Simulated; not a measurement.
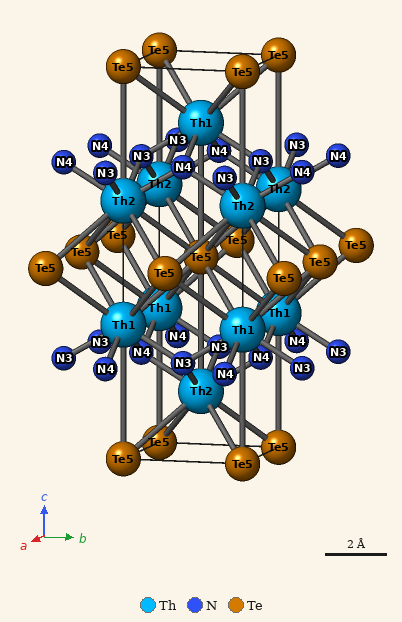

**Figure 1.** The structure (ball-and-stick view of the cell 2 times as large as that of the calculation, set on its symmetry axes, seen slightly off an axis; bonded neighbours outside the cell are drawn too; atoms are numbered from 1 in the order of the input).

Single-point calculation, with input and output: Th2TeN2

- system: Th2TeN2 (I4/mmm, 5 atoms in the cell)
- method: DFT PBE, scalar-relativistic, plane waves, PAW, no spin polarisation

Figures and captions count atoms from 1; the log counts them from 0 in places.

### Log
```
basis.fft_grid_basis auto: the FFT boxes are laid along the combinations [[1, 0, 1], [0, 1, 1], [0, 0, 1]] of the cell's own vectors, 4.094, 4.094 and 7.123 Å long. The dense box has 30×30×48 points. Along the cell's own vectors, as sized, it would have 48×48×48, 2.56 times as many. Of the 16 symmetry operations that the crystal satisfies within crystal.symmetry.tolerance (time reversal apart; of a slab, those that keep its plane) the dense box along the cell's own vectors carries 16, and the one as laid loses 12 of those. basis.fft_grid_basis: typed keeps the cell's own vectors: state it where this run's energies or levels are differenced outside the engine with another run's, or held beside a run that keeps those vectors.
Engine: dft, aarch64-unknown-linux-gnu
Pseudopotentials: kind: paw
Pseudopotential: Th, paw, valence charge 12, recommended cutoff 420 eV (normal), Th.paw
Pseudopotential: N, paw, valence charge 5, recommended cutoff 420 eV (normal), N.paw
Pseudopotential: Te, paw, valence charge 16, recommended cutoff 420 eV (normal), Te.paw
Functional definition: PBE
  parameter kappa = 0.804
  parameter beta = 0.06672455060314922
  exchange = pbe_x(kappa = kappa, mu = beta*pi^2/3)
  correlation = pbe_c(beta = beta)
Crystal: 5 atoms, lattice volume = 109.058 Å³
Basis set: ecut = 420 eV, 2137 PW (Γ), FFT grids on a1+a3, a2+a3, a3, exchange–correlation on 60×60×96 points (8 copies of the dense FFT grid, shifted against one another)
Bands: 30, of which v1, the nominal top of the filled ones, is band 25 counted from 1 (24 counted from 0)
Symmetry: 16 space group operations
Space group: I4/mmm (ITA 139), of the structure as read, at distance tolerance 4.8e-5 Å
k-points: 59 of 512
Non-local potential: Th, projectors of the file, l = 0: 3, l = 1: 2, l = 2: 2, l = 3: 3
Non-local potential: N, projectors of the file, l = 0: 2, l = 1: 2, l = 2: 1
Non-local potential: Te, projectors of the file, l = 0: 2, l = 1: 2, l = 2: 2, l = 3: 2
PAW form: soft (Blöchl's): semilocal exchange-correlation on the pseudo side does not see the compensation charge
PAW one-centre angular grid: Th, 590 points (default); XC on 64 Gauss nodes
PAW one-centre angular grid: N, 110 points (default); XC on 64 Gauss nodes
PAW one-centre angular grid: Te, 590 points (default); XC on 64 Gauss nodes
Initial density: superposition of atomic densities (neutral atoms: chi_scale 0, normalization atom), corrected by the library's trained network
Initial wavefunctions: pseudopotential atomic-orbital guess
Functional: x = pbe(κ = 0.804, μ = 0.2195149727645171), c = pbe(β = 0.06672455060314922)
SCF iter   1: F=—  HF=-34224.228747 eV  |F-HF|=—  |Δ(HF+E_count)|=         —  Δρ=3.53e-3  dr2=6.06e-3  ethr=1.77e-3  ⟨swp⟩=6.6  Hψ=8436  notcnv=0
preconditioner: auto → Resta (q_TF=auto, 2.396 Å⁻¹)  ε∞=4.7  [insulator: Δε(μ)=1.365 eV  Ē_g=11.130 eV  σ=0.050 eV  W_gap=1.00  n_scr=32 (ndim 8)  ℏωp=21.3 eV  f_vac=0.000  D(μ)=0.00/eV (n_scr^D=0)  ε∞_Penn≈4.7]
SCF iter   2: F=—  HF=-34224.233041 eV  |F-HF|=—  |Δ(HF+E_count)|=   4.29e-3  Δρ=2.01e-3  dr2=2.11e-3  ethr=1.21e-5  ⟨swp⟩=2.0  Hψ=3772  notcnv=0  defer=11
SCF iter   3: F=—  HF=-34224.235727 eV  |F-HF|=—  |Δ(HF+E_count)|=   2.69e-3  Δρ=2.86e-4  dr2=9.10e-5  ethr=4.21e-6  ⟨swp⟩=3.0  Hψ=3223  notcnv=0  defer=12
SCF iter   4: F=—  HF=-34224.235734 eV  |F-HF|=—  |Δ(HF+E_count)|=   6.35e-6  Δρ=1.35e-4  dr2=2.65e-5  ethr=1.82e-7  ⟨swp⟩=2.0  Hψ=3068  notcnv=0  defer=11
SCF iter   5: F=—  HF=-34224.235740 eV  |F-HF|=—  |Δ(HF+E_count)|=   6.05e-6  Δρ=9.65e-5  dr2=1.18e-5  ethr=5.29e-8  ⟨swp⟩=2.0  Hψ=2419  notcnv=0  defer=11
SCF iter   6: F=—  HF=-34224.235738 eV  |F-HF|=—  |Δ(HF+E_count)|=   1.39e-6  Δρ=2.69e-5  dr2=7.23e-7  ethr=2.37e-8  ⟨swp⟩=2.0  Hψ=2418  notcnv=0  defer=11
SCF iter   7: F=-34224.235739 eV  HF=-34224.235739 eV  |F-HF|=2.33e-9  |Δ(HF+E_count)|=   2.50e-7  Δρ=5.01e-6  dr2=2.58e-8  ethr=2.00e-10  ⟨swp⟩=11.0  Hψ=9205  notcnv=0
SCF 1 converged in 7 iterations: F = -34224.235739 eV  dr2 = 2.58e-8
  greatest PAW one-centre occupation: 0.998 electrons in one spin orbital (limit 2), on the Te atom at site 4 (counted from 0), in its partial waves of l = 2
```

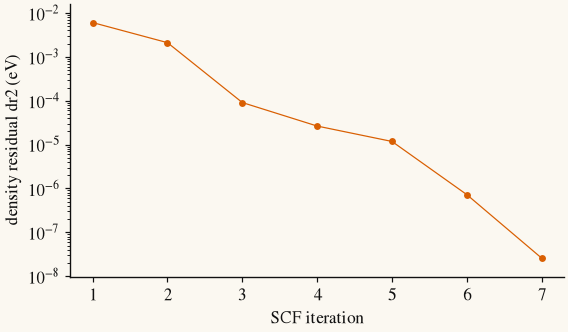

**Figure 2.** Convergence of the self-consistent field: density residual dr2 against the SCF iteration. The residual falls at every step.

```
SCF converged after 7 iterations
Free energy (F): -34224.235739 eV
Harris-Foulkes:  -34224.235739 eV  (|F-HF|=2.33e-9)
Internal energy: -34224.235739 eV  (E = F + TS)
E sigma→0 (E₀):  -34224.235739 eV
Fermi energy:    13.059725 eV
--- Per-component energies (eV) ---
  E_band       = -194.123154
  E_kinetic    = 895.717345
  E_local      = -2265.946775  (includes V_loc(G=0)·N_el)
  E_nonlocal   = 100.631326
  E_hartree    = 1101.391512
  E_xc         = -1023.954564
  E_vxc        = -614.308483  (∫ρ·V_xc dr)
  E_paw        = -29015.457462  (= ΣΔE_a)
  E_vpaw       = -513.002840  (= ΣTr[D̂ρ^β])
  E_aug_tail   = -0.000021  (compensation charges beyond the density's cutoff)
  E_ewald      = -4016.617100
  E_smearing   = -0.000000  (= −TS)
  E_closure    = -0.000000  (closes the sum)
  Σ components = -34224.235739   (vs F -34224.235739, Δ=0.00e0)
--- Forces (eV/Å), atoms counted from 1 ---
  atom   1  Th     0.00000000     0.00000000    -1.55621747
  atom   2  Th    -0.00000000    -0.00000000     1.55621747
  atom   3  N      0.00000000     0.00000000     0.00000000
  atom   4  N      0.00000000    -0.00000000     0.00000000
  atom   5  Te     0.00000000     0.00000000     0.00000000
  max |Σ_I F_I| component: 2.22e-16 eV/Å
--- Stress (GPa, compression-positive) ---
       -1.751293       0.000000      -0.000000
        0.000000      -1.751293      -0.000000
        0.000000      -0.000000      -1.747214
  P = ⅓ Tr σ = -1.7499 GPa (-17.499 kbar)
--- Band table (eV; the first three rows and the last of 59) ---
  k-point 0: bands = ["-25.8283", "-25.7116", "-23.4835", "-23.4794", "-23.4655", "-23.4655", "-23.4538", "-5.3579", "-4.0415", "-4.0415", "-3.5763", "-3.5238", "-3.5238", "-0.2092", "0.4718", "2.4628", "7.8861", "9.3197", "9.8000", "9.8000", "10.5498", "10.5498", "11.6882", "12.3703", "12.3703", "13.7478", "14.6109", "14.8930", "15.3865", "15.5117"]
  k-point 1: bands = ["-25.8147", "-25.7139", "-23.4837", "-23.4788", "-23.4657", "-23.4655", "-23.4535", "-5.3611", "-4.3545", "-4.1230", "-3.7088", "-3.5824", "-3.5231", "0.2315", "0.9020", "2.2931", "8.2012", "9.3746", "9.8257", "9.8734", "10.5514", "10.5588", "11.3111", "11.5943", "12.0375", "14.1122", "15.0111", "15.2237", "15.2918", "15.4794"]
  k-point 2: bands = ["-25.7817", "-25.7195", "-23.4842", "-23.4771", "-23.4659", "-23.4656", "-23.4529", "-5.4143", "-4.9334", "-4.1902", "-3.9795", "-3.7207", "-3.5280", "1.1103", "1.6392", "2.1353", "9.0744", "9.5179", "9.7782", "9.8029", "10.1676", "10.3301", "10.3877", "11.2057", "11.9663", "14.2429", "15.0878", "15.2582", "15.3309", "15.8274"]
  k-point 58: bands = ["-25.8209", "-25.7192", "-23.4835", "-23.4794", "-23.4655", "-23.4655", "-23.4538", "-5.1985", "-4.0655", "-4.0655", "-3.8843", "-3.4951", "-3.4951", "-0.2097", "1.1281", "1.8672", "8.8218", "9.3842", "9.5247", "9.5247", "9.9649", "11.2440", "11.2440", "11.7585", "11.7585", "13.8515", "13.8610", "15.3980", "15.4936", "15.9977"]
```

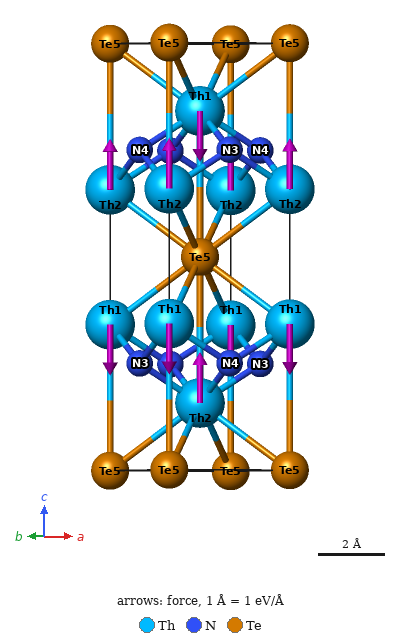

**Figure 3.** Forces on the atoms as pink arrows (ball-and-stick view of the cell 2 times as large as that of the calculation, set on its symmetry axes, seen at an oblique angle; atoms are numbered from 1 in the order of the input). The largest act on Th1, Th2 (1.56 eV/Å). The geometry is not a stationary point of this energy.

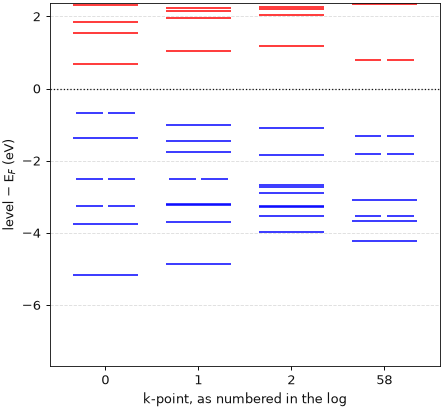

**Figure 4.** Kohn–Sham levels near the Fermi level (dotted) at the few k-points that the log prints; levels within 0.02 eV of each other stand side by side. Among these points the highest filled and lowest empty levels are 1.38 eV apart, which is the gap on the mesh.

This output came from the following input.

### The input
```yaml
crystal:
  lattice:
    - [-2.0467925253, 2.0467925253, 6.5080053597]
    - [2.0467925253, -2.0467925253, 6.5080053597]
    - [2.0467925253, 2.0467925253, -6.5080053597]
  atoms:
    - { symbol: Th, position: [0.342, 0.342, 0.0] }
    - { symbol: Th, position: [0.658, 0.658, 0.0] }
    - { symbol: "N", position: [0.75, 0.25, 0.5] }
    - { symbol: "N", position: [0.25, 0.75, 0.5] }
    - { symbol: Te, position: [0.0, 0.0, 0.0] }
basis:
  ecutwfc: 420
  ecutrho_ratio: 4
kpoints:
  mp_grid: { grid: [8, 8, 8] }
hamiltonian:
  xc: pbe
scf:
  occupations: { method: gaussian, width: 0.05 }
output:
  forces: true
  stress: true
  eigenvalues: true
```

Launch command:
```bash
dft run input.yaml --threads 8 --pin off --max-ram 12288MiB --backend cpu --events-out ev --progress --plain --runs-dir out
```

### Results in brief

- outcome: converged
- space group (tolerance 0.01 Å): I4/mmm (139)
- electrons treated: 50
- free energy: −34224.2357 eV
- Fermi energy: 13.060 eV
- gap on the k-point mesh: 1.38 eV
- pressure: −1.75 GPa
- largest force (length of the vector): 1.556 eV/Å
- hardware: 8 threads of Arm Neoverse V2, 24 GiB of memory available, shared host
- wall time: 2.3 s (CPU time 13 s)
- peak memory: 0.61 GiB

### Remarks

Spin–orbit coupling is left out, which matters for Th.
